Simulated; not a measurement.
## Run report: BNH₄O, molecular dynamics (part 4 of 4)

The same run, continued: BNH₄O; RKS B3LYP-D4/def2-SVP. It belongs to a series of runs on one base structure; here: dynamics from the start.

Geometry of the input (Å):
```
B  0.0376  -0.0358  -0.1222
H  -0.1249  0.5367  0.9357
N  1.2916  0.0200  -0.7482
H  1.4803  -0.4379  -1.6328
H  2.0783  0.5210  -0.3594
O  -0.9762  -0.7372  -0.7232
H  -1.7937  -0.7136  -0.2163
```

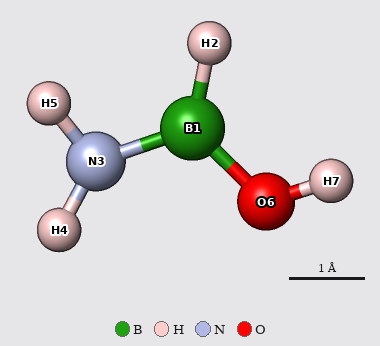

**Figure 1.** The geometry at step 173 of the log (ball-and-stick view, seen on its broad side; atoms are numbered from 1 in the order of the input).

Trajectory as extended XYZ, continued
```
7
Properties=species:S:1:pos:R:3:forces:R:3 step=87 time_fs=43.5 energy=-4277.94164 temperature=326.1
B     0.0494   -0.0425   -0.1389   -1.1895   0.4090   1.8938
H    -0.0733    0.4938    0.9846   -0.0335  -0.1816  -0.6790
N     1.2539    0.0246   -0.7606    1.3715   0.9253   0.5465
H     1.5331   -0.5303   -1.5221    0.3548  -0.7410  -1.2857
H     1.9977    0.4490   -0.2401    0.5899   0.1684  -0.0414
O    -0.9547   -0.7219   -0.7193   -0.8673  -0.5928  -0.5727
H    -1.7617   -0.7408   -0.2058   -0.2258   0.0126   0.1384
7
Properties=species:S:1:pos:R:3:forces:R:3 step=96 time_fs=48.0 energy=-4277.80706 temperature=125.7
B     0.0388   -0.0524   -0.1430   -0.1132   0.6280   1.3830
H    -0.0820    0.4652    0.9037   -0.1199   0.5861   0.9386
N     1.2445    0.0341   -0.7662    3.4000  -0.4502  -1.2392
H     1.6033   -0.5785   -1.5322   -0.8096   0.7443   0.7245
H     2.0267    0.3732   -0.2038   -0.2074   0.0526  -0.3016
O    -0.9419   -0.7101   -0.7030   -2.6392  -1.8449  -1.6247
H    -1.8100   -0.8005   -0.2889    0.4892   0.2841   0.1193
7
Properties=species:S:1:pos:R:3:forces:R:3 step=106 time_fs=53.0 energy=-4277.92609 temperature=325.6
B     0.0255   -0.0493   -0.1178    1.0144   0.8972   0.5801
H    -0.1132    0.5306    0.9580    0.0454  -0.1707  -0.2683
N     1.2779    0.0428   -0.7832   -0.7347   0.6772   1.6165
H     1.5621   -0.5611   -1.5049    0.1844  -0.9381  -1.3057
H     2.0528    0.3164   -0.2088    0.4870   0.3458   0.1588
O    -0.9587   -0.7208   -0.7074   -0.4266  -1.0039  -1.4052
H    -1.8199   -0.8126   -0.3280   -0.5700   0.1926   0.6238
7
Properties=species:S:1:pos:R:3:forces:R:3 step=115 time_fs=57.5 energy=-4277.90341 temperature=311.1
B     0.0295   -0.0315   -0.0848    0.4216  -0.0714  -1.0958
H    -0.1367    0.5777    0.9915    0.1208  -0.4633  -0.6446
N     1.3090    0.0535   -0.7854   -1.0172  -0.9805   0.5245
H     1.5005   -0.6049   -1.5852   -0.1855   1.0257   1.1885
H     2.1265    0.3105   -0.2212   -0.2822  -0.1169  -0.5622
O    -0.9858   -0.7443   -0.7272    0.1690   0.4112   0.7654
H    -1.8534   -0.7753   -0.2785    0.7736   0.1951  -0.1756
7
Properties=species:S:1:pos:R:3:forces:R:3 step=125 time_fs=62.5 energy=-4277.82214 temperature=200.5
B     0.0442   -0.0149   -0.0739    0.0850  -1.4081  -2.9900
H    -0.1454    0.5559    0.9351   -0.1163   0.3100   0.7604
N     1.3234    0.0561   -0.7727   -2.4994   0.3716   2.0964
H     1.4199   -0.5354   -1.5510    0.3455  -0.9116  -1.3852
H     2.1846    0.2991   -0.3222    0.3371   0.2529   0.2091
O    -1.0092   -0.7651   -0.7417    2.2573   1.4132   1.1678
H    -1.8078   -0.6949   -0.2196   -0.4092  -0.0281   0.1415
7
Properties=species:S:1:pos:R:3:forces:R:3 step=135 time_fs=67.5 energy=-4277.85399 temperature=269.7
B     0.0578   -0.0235   -0.1170   -1.4310  -0.3133   0.3658
H    -0.1644    0.5603    0.9705    0.1990  -0.4071  -0.7152
N     1.3058    0.0550   -0.7381    0.8691  -1.3000  -1.8222
H     1.3859   -0.5160   -1.6238   -0.0520   0.8557   1.1825
H     2.2474    0.3249   -0.4183   -1.0863   0.0605   0.1625
O    -1.0052   -0.7660   -0.7375    1.3818   1.3242   1.1951
H    -1.7811   -0.6233   -0.1709    0.1194  -0.2200  -0.3685
7
Properties=species:S:1:pos:R:3:forces:R:3 step=144 time_fs=72.0 energy=-4277.89966 temperature=363.9
B     0.0472   -0.0393   -0.1564   -0.8575   0.3695   1.6556
H    -0.1531    0.5080    0.9086    0.0099   0.1031   0.0789
N     1.2924    0.0394   -0.7233    0.0205  -0.2359  -0.5847
H     1.3616   -0.4137   -1.5927    0.3219  -0.8370  -1.6286
H     2.1775    0.3863   -0.4464    0.5138   0.6204   0.8125
O    -0.9825   -0.7505   -0.7197    0.2633   0.1610  -0.2630
H    -1.7600   -0.5942   -0.1783   -0.2720  -0.1812  -0.0708
7
Properties=species:S:1:pos:R:3:forces:R:3 step=154 time_fs=77.0 energy=-4277.87009 temperature=340.3
B     0.0220   -0.0491   -0.1691    1.6604   1.2599   1.8403
H    -0.1399    0.4824    0.8768   -0.1050   0.5113   0.7380
N     1.2856    0.0137   -0.7263    1.5376  -0.1246  -1.9214
H     1.3937   -0.3687   -1.7023    0.2493   0.5602   1.4191
H     2.0957    0.5425   -0.3509   -0.9979  -0.6133  -0.4743
O    -0.9564   -0.7317   -0.7031   -2.0982  -1.4411  -1.6240
H    -1.7720   -0.6055   -0.2166   -0.2461  -0.1524   0.0223
7
Properties=species:S:1:pos:R:3:forces:R:3 step=163 time_fs=81.5 energy=-4277.92193 temperature=432.5
B     0.0242   -0.0367   -0.1464    0.9926   0.8221   1.4710
H    -0.1430    0.5433    0.9621    0.2043  -0.3032  -0.8206
N     1.2937   -0.0117   -0.7492   -1.0145   0.4976   1.7294
H     1.4845   -0.2766   -1.6734    0.3962  -0.4811  -1.4897
H     1.9166    0.6255   -0.3083    1.0075   0.4241  -0.0022
O    -0.9568   -0.7299   -0.7055   -1.8651  -0.8852  -0.8222
H    -1.8123   -0.6505   -0.2618    0.2791  -0.0741  -0.0658
7
Properties=species:S:1:pos:R:3:forces:R:3 step=173 time_fs=86.5 energy=-4277.77611 temperature=201.1
B     0.0439   -0.0108   -0.0977   -0.9220  -1.7440  -2.1836
H    -0.1092    0.5705    0.9294    0.0390   0.2395   0.3864
N     1.2980   -0.0303   -0.7598    1.0669   1.7933   0.4812
H     1.6157   -0.2190   -1.7410   -0.9364   0.0141   1.3843
H     1.8530    0.7301   -0.3146    0.1591  -0.9188  -0.7502
O    -0.9788   -0.7392   -0.7197    1.0197   0.5319   0.2448
H    -1.8346   -0.7118   -0.3043   -0.4263   0.0840   0.4370
7
Properties=species:S:1:pos:R:3:forces:R:3 step=183 time_fs=91.5 energy=-4277.80027 temperature=237.8
B     0.0471   -0.0173   -0.0894   -0.8439  -1.1563  -1.8471
H    -0.0640    0.6276    0.9414   -0.1138  -0.2907  -0.1790
N     1.3098   -0.0233   -0.7538   -0.7814   0.8098   1.6716
H     1.5930   -0.2037   -1.6835   -0.3699  -0.8325  -1.2695
H     1.8908    0.7167   -0.4266    0.8399   0.5484   0.5812
O    -0.9932   -0.7419   -0.7289    0.4890   0.7663   1.1403
H    -1.8653   -0.7565   -0.2887    0.7802   0.1549  -0.0976
7
Properties=species:S:1:pos:R:3:forces:R:3 step=192 time_fs=96.0 energy=-4277.93466 temperature=452.2
B     0.0351   -0.0450   -0.1170    0.2851   0.6210   0.0991
H    -0.0486    0.6337    0.9371   -0.3016  -0.6948  -0.5977
N     1.3169   -0.0016   -0.7315    0.5234   0.3750  -1.4153
H     1.4712   -0.3092   -1.7307   -0.3462   0.2538   1.5576
H     2.0220    0.7169   -0.4709   -0.8263  -0.8482  -0.0447
O    -0.9958   -0.7351   -0.7259    1.1819   0.1984  -0.0943
H    -1.8190   -0.7687   -0.2544   -0.5162   0.0948   0.4953
7
Properties=species:S:1:pos:R:3:forces:R:3 step=202 time_fs=101.0 energy=-4277.84556 temperature=297.3
B     0.0297   -0.0647   -0.1480    1.5463   1.1401   0.6328
H    -0.1005    0.5237    0.8552   -0.4054   0.4432   1.1249
N     1.3235    0.0254   -0.7202   -2.4089  -1.1951  -0.1231
H     1.2942   -0.4240   -1.6074    0.9555  -0.2785  -1.1719
H     2.0801    0.6195   -0.4985    0.7159   0.6015   0.2865
O    -0.9892   -0.7259   -0.7214   -0.8847  -0.7857  -0.4191
H    -1.7857   -0.7573   -0.1638    0.4812   0.0746  -0.3301
7
Properties=species:S:1:pos:R:3:forces:R:3 step=212 time_fs=106.0 energy=-4277.85243 temperature=282.6
B     0.0501   -0.0583   -0.1590   -0.8580   1.1923   2.4853
H    -0.2208    0.4693    0.9409    0.4592  -0.0642  -0.4643
N     1.3038    0.0353   -0.7196    0.8373  -0.8233  -1.8872
H     1.3196   -0.5246   -1.5982    0.6942   0.7283   0.6031
H     2.1615    0.5580   -0.4916   -0.9746  -0.4857  -0.0152
O    -0.9893   -0.7267   -0.7249    0.1027  -0.4780  -0.6614
H    -1.7168   -0.7331   -0.1002   -0.2608  -0.0693  -0.0603
7
Properties=species:S:1:pos:R:3:forces:R:3 step=221 time_fs=110.5 energy=-4277.91537 temperature=346.2
B     0.0561   -0.0333   -0.1294   -1.6472  -0.4103   0.6628
H    -0.2503    0.4312    0.9695    0.6470   0.2227  -0.3050
N     1.2901    0.0318   -0.7411    0.1749  -0.2064  -0.4284
H     1.4770   -0.5225   -1.5504   -0.1689  -0.4559  -0.8053
H     2.1328    0.4680   -0.4599    0.6110   0.6923   0.8034
O    -0.9890   -0.7331   -0.7346    0.5686   0.3406   0.4621
H    -1.6930   -0.7259   -0.0730   -0.1854  -0.1831  -0.3896
7
Properties=species:S:1:pos:R:3:forces:R:3 step=231 time_fs=115.5 energy=-4277.94047 temperature=329.7
B     0.0345   -0.0167   -0.0909    0.2433  -1.5068  -2.2222
H    -0.1608    0.4523    0.9735    0.0936   0.5251   0.5925
N     1.2864    0.0250   -0.7714    0.9767   0.4100   0.8234
H     1.5889   -0.5452   -1.5739   -0.7032   0.3402   0.4478
H     2.1147    0.4514   -0.3180   -0.8295  -0.2930  -0.3561
O    -0.9809   -0.7353   -0.7392    0.2502   0.6780   1.1994
H    -1.7228   -0.7568   -0.1133   -0.0311  -0.1535  -0.4849
7
Properties=species:S:1:pos:R:3:forces:R:3 step=240 time_fs=120.0 energy=-4277.91184 temperature=227.8
B     0.0192   -0.0261   -0.0914    1.3421  -0.1499  -0.7196
H    -0.0616    0.5448    1.0384   -0.1523  -0.5141  -1.0616
N     1.2909    0.0247   -0.7855   -1.9505   0.4506   1.7078
H     1.5737   -0.5370   -1.5629    0.0438  -0.2903  -0.4567
H     2.0128    0.4192   -0.2241    0.9920   0.2704   0.0261
O    -0.9700   -0.7297   -0.7310   -0.1223   0.1933   0.4811
H    -1.7757   -0.8090   -0.2130   -0.1529   0.0401   0.0229
7
Properties=species:S:1:pos:R:3:forces:R:3 step=250 time_fs=125.0 energy=-4277.93562 temperature=221.2
B     0.0286   -0.0398   -0.1081    0.8983   0.1692  -0.4675
H     0.0008    0.5552    0.9342   -0.4720   0.0117   0.3442
N     1.2757    0.0305   -0.7757    0.2913   0.0711   0.7576
H     1.5425   -0.5422   -1.5812   -0.0604   0.3297   0.3840
H     2.0305    0.4009   -0.1850   -0.1171  -0.2794  -0.8176
O    -0.9622   -0.7222   -0.7162   -1.1013  -0.6581  -0.3350
H    -1.8382   -0.8492   -0.3219    0.5610   0.3559   0.1342
```

Summary

| quantity | value |
| --- | --- |
| outcome | finished |
| mean temperature over the second half | 321 K |
| trajectory | 250 steps, 125 fs |
| ensemble | nvt_nose_hoover |
| temperature in the input | 300.0 K |
| time step | 0.5 fs |
| potential energy (last step) | −4277.9358 eV |
| mean-field energy (last step) | −4277.8229 eV |
| largest force (length of the vector) (last step) | 1.326 eV/Å |
| wall time | 5.9 min |
| peak memory | 0.1 GiB |

Remarks

So short a trajectory is not equilibrated.

Hardware: one thread of Arm Neoverse V1. The host was shared, and the program was a development build.
